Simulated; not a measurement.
# Calculations on SiNH₆Cl

### Relaxation

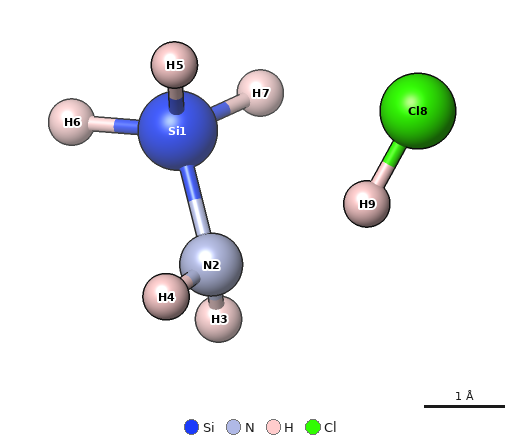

This is the input geometry for a relaxation of SiNH₆Cl. The picture is a ball-and-stick view, seen from a free direction.

The run was meant to prepare an end point of a later path (reaction) calculation, from a guessed geometry; whether the relaxed structure still is that end point isn't judged here.

Computed with RKS B3LYP/cc-pVDZ.

Input file:
```yaml
crystal:
  periodic: [false, false, false]
  atoms:
    - { symbol: Si, position_ang: [-0.068965, 0.151717, 0.179483] }
    - { symbol: "N", position_ang: [-0.034046, 0.080625, 1.978836] }
    - { symbol: H, position_ang: [-0.930991, 0.003638, 2.459439] }
    - { symbol: H, position_ang: [0.523737, 0.799975, 2.437442] }
    - { symbol: H, position_ang: [1.337, 0.221454, -0.302348] }
    - { symbol: H, position_ang: [-0.809957, 1.348134, -0.349782] }
    - { symbol: H, position_ang: [-0.7701, -1.067238, -0.305235] }
    - { symbol: Cl, position_ang: [1.612287, -2.654238, 0.884749] }
    - { symbol: H, position_ang: [1.098235, -1.853968, 1.830715] }
basis:
  gaussian: { orbitals: cc-pVDZ }
hamiltonian:
  xc: b3lyp
relax:
  f_tol: 0.03
  max_steps: 50
```

Run as
```bash
dft run input.yaml --threads 1 --pin off --max-ram 2048MiB --backend cpu --events-out ev --progress --plain --runs-dir out
```

Predict the outcome.

Cl8 moves most after the best rigid fit: 1.08 Å. By element the largest moves are Cl 1.08 Å, H 0.47 Å, N 0.41 Å, Si 0.25 Å. Near-neighbour distances that change, for instance: Cl8–H9 1.341 → 1.353 Å, Si1–N2 1.801 → 1.791 Å. Bond angles that change, for instance: Si1–N2–H3 117.2° → 114.2°. After 9 accepted moves (10 points after the start) the energy has fallen by 6.65 kcal/mol. Largest force component: 0.72 eV/Å at the start, 0.025 eV/Å at the end. The line search rejected the trial step at point 7 of the run, counted from 0. The forces were under the threshold at step 8 (counted from 0), but the run went on from there.

Step by step:

| step | E − E(0), kcal/mol | largest force component, eV/Å | note |
| --- | --- | --- | --- |
| 0 | 0.00 | 0.7168 |  |
| 1 | -2.22 | 0.7032 |  |
| 2 | -4.10 | 0.4232 |  |
| 3 | -5.42 | 0.2290 |  |
| 4 | -6.07 | 0.1277 |  |
| 5 | -6.37 | 0.1545 |  |
| 6 | -6.57 | 0.0650 |  |
| 7 | -6.44 | 0.5196 | rejected |
| 8 | -6.63 | 0.0276 |  |
| 9 | -6.64 | 0.0813 |  |
| 10 | -6.65 | 0.0245 |  |

The structure at the end:

```xyz
9

Si   -0.1735    0.3235    0.0378
N     0.1348   -0.1881    1.7263
H    -0.7124   -0.3699    2.2703
H     0.6999    0.4716    2.2671
H     1.1586    0.4969   -0.6079
H    -0.9425    1.6076   -0.0580
H    -0.9566   -0.7695   -0.6052
Cl    1.7190   -2.8507    1.9457
H     1.0299   -1.6913    1.8371
```

After the run, drawn alike:

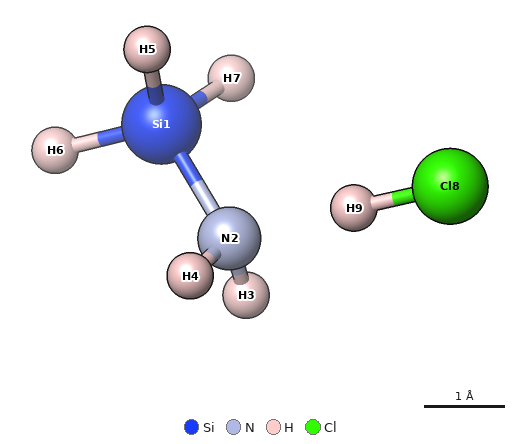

Limits of the set-up: the start holds two separate molecules, 2.2 Å apart at their closest, whose relative position is a soft coordinate and is computed without a dispersion correction.

### Relaxation

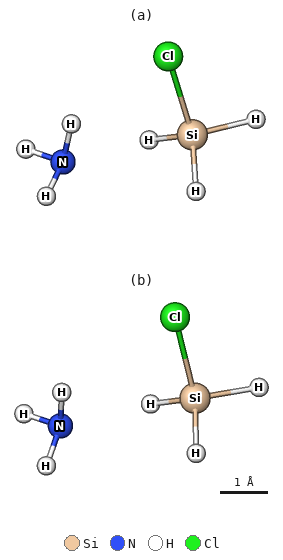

The structure of SiNH₆Cl before (top) and after (bottom) a relaxation, at one scale.

A ball-and-stick model, seen at a tilt.

The run was meant to prepare an end point of a later path (reaction) calculation, from a guessed geometry; whether the relaxed structure still is that end point isn't judged here.

Computed with RKS B3LYP/cc-pVDZ.

The input:
```yaml
crystal:
  periodic: [false, false, false]
  atoms:
    - { symbol: Si, position_ang: [0.44323, -0.270146, -0.470141] }
    - { symbol: "N", position_ang: [-0.263962, -0.182078, 2.467] }
    - { symbol: H, position_ang: [-1.113816, -0.451127, 2.969246] }
    - { symbol: H, position_ang: [0.176208, 0.536261, 3.047793] }
    - { symbol: H, position_ang: [0.834118, -0.327099, -1.913071] }
    - { symbol: H, position_ang: [0.653826, 1.110401, 0.033202] }
    - { symbol: H, position_ang: [-0.945159, -0.774981, -0.323463] }
    - { symbol: Cl, position_ang: [1.801741, -1.607669, 0.474352] }
    - { symbol: H, position_ang: [0.371013, -1.003462, 2.528381] }
basis:
  gaussian: { orbitals: cc-pVDZ }
hamiltonian:
  xc: b3lyp
relax:
  f_tol: 0.03
  max_steps: 50
```

Command:
```bash
dft run input.yaml --threads 1 --pin off --max-ram 2048MiB --backend cpu --events-out ev --progress --plain --runs-dir out
```

Describe what moved and what it gained.

The largest move after the best rigid fit is that of H9, 0.27 Å. Largest moves by element: H 0.27 Å, Cl 0.20 Å, N 0.07 Å, Si 0.07 Å. Near-neighbour distances that change, for instance: N2–H9 1.040 → 1.024 Å, Si1–Cl8 2.128 → 2.114 Å. Over 6 geometry steps the energy falls by 0.70 kcal/mol. The largest force component goes from 0.53 to 0.0094 eV/Å. Cost: 24 s on 1 thread of Arm Neoverse V1 (shared host), peak memory 0.15 GiB.

Limits of the set-up: the start holds two separate molecules, 2.6 Å apart at their closest, whose relative position is a soft coordinate and is computed without a dispersion correction.

### Path

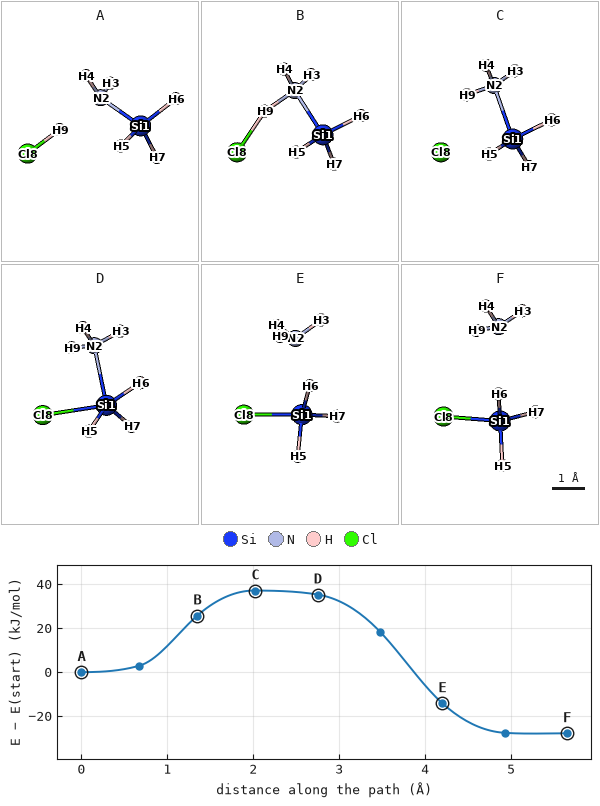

A search for the minimum-energy path of SiNH$_{6}$Cl by the nudged elastic band. Images are numbered from 0 (start) to 8 (end). Frames A to F are images 0, 2, 3, 4, 6, 8. A ball-and-stick model, seen at a tilt.

All numbers below come from RKS B3LYP/cc-pVDZ. Set-up: 7 movable images; climbing image; force threshold 0.05 eV/Å; iteration limit 60; starting path through a guess of the saddle point.

What happens along the path, and what is the barrier?

Breaking: Cl8–H9 (1.35 → 2.03 at the top → 3.01 Å), Si1–N2 (1.79 → 1.94 at the top → 3.15 Å). Forming: N2–H9 (1.75 → 1.06 at the top → 1.02 Å), Si1–Cl8 (4.16 → 2.65 at the top → 2.11 Å). The energy climbs by 37.1 kJ/mol to image 3 and then falls by 65.0 kJ/mol, so the end point sits at −27.8 kJ/mol. The band is converged. At the top, the vibrational analysis gives one imaginary mode (109i cm⁻¹), as a transition state must have.

The run took 5.3 min on 1 thread of Arm Neoverse V1 (shared host), peak memory 0.17 GiB.
